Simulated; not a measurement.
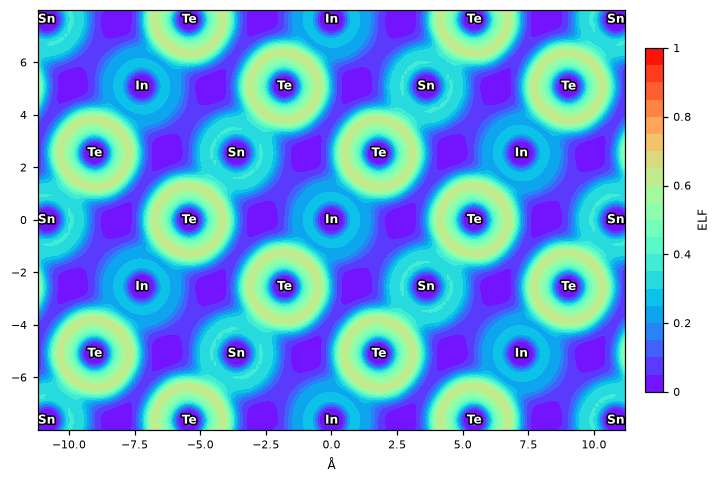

The picture shows: In3Sn5Te8. Electron localisation function on the (110) plane of the conventional cell.

Space group R-3m; a generated structure, not necessarily the stable one; computed without spin polarisation.

Level of theory: DFT PBEsol, scalar-relativistic, plane waves, PAW.

Core electrons are frozen (PAW), and the valence fields are smoothed inside the atomic spheres.

Q: Interpret the plot.

A: The section cuts through In, Sn and Te sites. In–Te (3.11 Å): the ELF peaks at about 0.65 in the valence shell of Te, 1.3 Å from its nucleus, and drops to about 0.25 between the two atoms. Sn–Te (3.13 Å): the ELF peaks at about 0.65 in the valence shell of Te, 1.3 Å from its nucleus, and drops to about 0.35 between the two atoms.

Run time: the run behind this (16 atoms in its input) needed 61 s of wall time on 4 threads of Arm Neoverse V1, with a peak memory of 2.4 GiB. The host was shared with other jobs. The program was a development build.
